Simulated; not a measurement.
C2H4F2S (SMILES CC(F)(F)S)

The calculation's input:

```
crystal:
  periodic: [false, false, false]
  atoms:
    - { symbol: C, position_ang: [-0.4862, -0.8232, -0.2539] }
    - { symbol: C, position_ang: [0.5598, 0.2542, -0.159] }
    - { symbol: F, position_ang: [1.4248, -0.1376, 0.7686] }
    - { symbol: F, position_ang: [1.309, 0.3325, -1.3379] }
    - { symbol: S, position_ang: [-0.0797, 1.8742, 0.2582] }
    - { symbol: H, position_ang: [-1.0639, -0.8917, 0.6828] }
    - { symbol: H, position_ang: [-0.0727, -1.747, -0.5226] }
    - { symbol: H, position_ang: [-1.2143, -0.5084, -1.0591] }
    - { symbol: H, position_ang: [-0.2883, 1.6006, 1.6058] }
basis:
  gaussian: { orbitals: "6-31G" }
hamiltonian:
  xc: b3lyp
relax:
  f_tol: 0.02
  max_steps: 40
scf:
  lower_state_search: "off"
output:
  orbitals: {}
```

Run with:

```sh
dft run input.yaml --threads 1 --pin off --max-ram 2048MiB --backend cpu --events-out ev --progress --plain --runs-dir out
```

The fields are those of the relaxed geometry.

Level of theory: RKS B3LYP/6-31G.

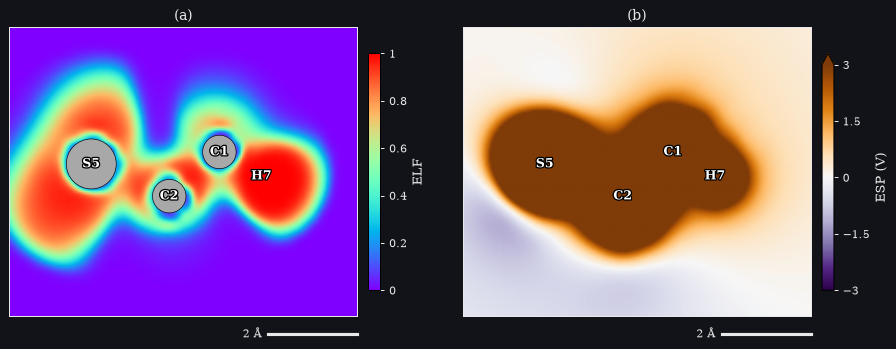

Figure 1. (a) electron localisation function; (b) molecular electrostatic potential on the plane of atoms C2, C1 and H7. Grey discs cover the atomic cores in the ELF map.

> What does the map show?

Atoms in the plane: C, S and H. C–C (1.50 Å): the ELF peaks at about 0.95 between the atoms: a covalent bond. C–S (1.90 Å): the ELF peaks at about 0.90 between the atoms, as expected for a covalent bond. C–H (1.09 Å): the ELF climbs to about 1 towards the hydrogen, as it does in any bond to H (an ordinary covalent bond to hydrogen). The ELF also peaks beside S5, away from the bonds: lone-pair regions. In this plane, outside the dense part of the molecule, the potential is most negative (−1.1 V) near S5.

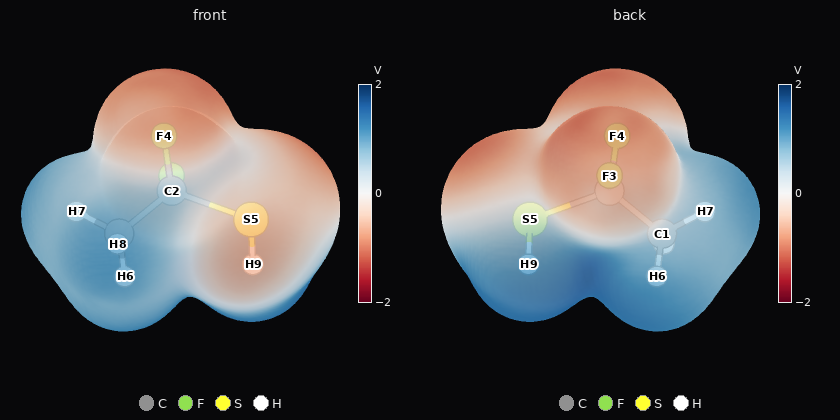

Figure 2. The molecular electrostatic potential painted on the density surface at 0.002 e/bohr³, seen from the front and from behind; red is negative and blue positive.

> Which sites attract a positive test charge, and which a negative one?

A positive charge is drawn to the negative regions and a negative charge to the positive ones. The most negative region (about −1.0 V, or −23 kcal/mol for a unit charge) lies over F3, F4 and S5, the most positive (about +1.6 V, or +37 kcal/mol for a unit charge) over C2, H6 and H9.

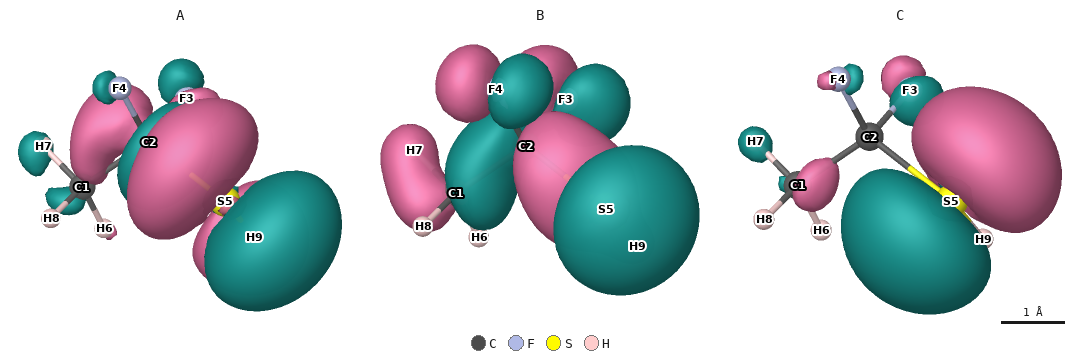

Figure 3. Three frontier orbitals at ±0.1 Å⁻³ᐟ² (teal and pink are the two phases), in no order.

> Order the three orbitals by energy and name them.

B is the HOMO−1 (−9.18 eV). It lies mainly on S5 (about 45 %), F3 (about 20 %), C2 (about 15 %), F4 (about 10 %) and C1 (about 5 %); largely a combination of lone pairs on S5, F3 and F4. C is the HOMO (−7.41 eV). Its weight (Hirshfeld) is mainly on S5 (about 90 %); largely a lone pair of S5. A is the LUMO (−0.23 eV). It lies mainly on S5 (about 55 %), C2 (about 25 %) and H9 (about 10 %).

> What is the HOMO–LUMO gap?

7.18 eV between the orbital energies.

The B3LYP/6-31G relaxation behind this (9 atoms in its input) took 8.8 s (wall time) on one thread (processor not recorded). The program was a development build.
